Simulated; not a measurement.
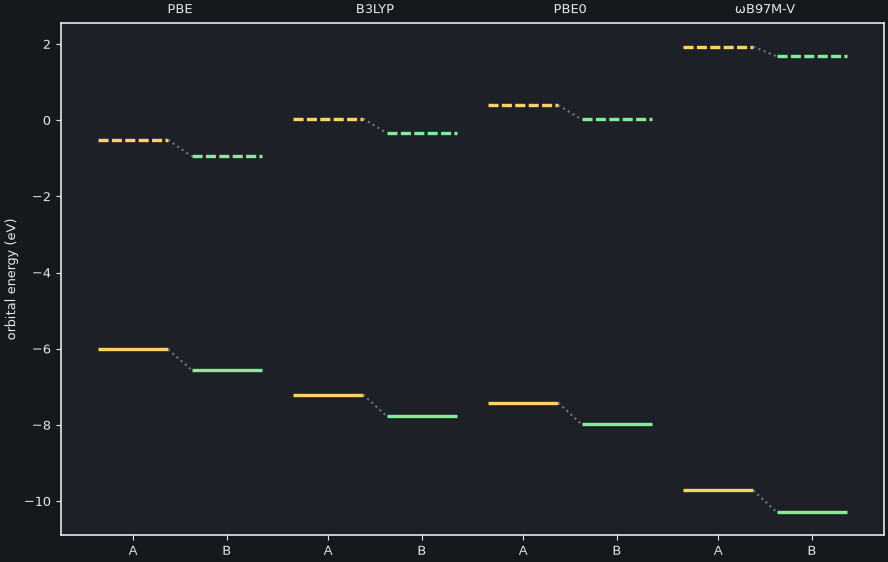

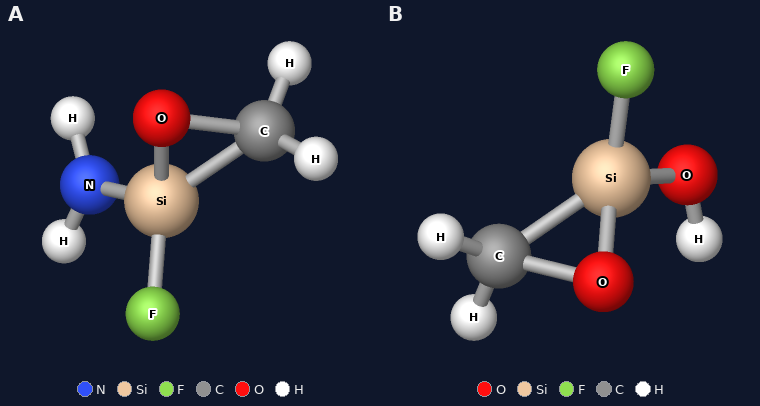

One change: A, CH₄FNOSi (SMILES N[Si@@]1(F)CO1), becomes B, CH₃FO₂Si (SMILES O[Si@@]1(F)CO1). NH₂ on Si is replaced by OH. HOMO (solid) and LUMO (dashed) computed in def2-TZVPP at PBE0-D4/def2-TZVP geometries, both minima by their frequencies, gas phase. Empty levels above zero depend strongly on the basis.

### What does the change do to HOMO and LUMO?

PBE: the HOMO falls by 0.54 eV, the LUMO falls by 0.43 eV, and the separation goes from 5.50 to 5.61 eV. B3LYP: the HOMO falls by 0.57 eV, the LUMO falls by 0.38 eV, and the separation goes from 7.25 to 7.43 eV. PBE0: the HOMO falls by 0.57 eV, the LUMO falls by 0.37 eV, and the separation goes from 7.81 to 8.01 eV. ωB97M-V: the HOMO falls by 0.57 eV, the LUMO falls by 0.26 eV, and the separation goes from 11.65 to 11.97 eV.

### Do the functionals agree on the effect?

They agree on the direction for both levels; the HOMO shift lies between −0.57 and −0.54 eV and the LUMO shift between −0.43 and −0.26 eV, while the separations themselves differ by up to 6.4 eV between functionals.
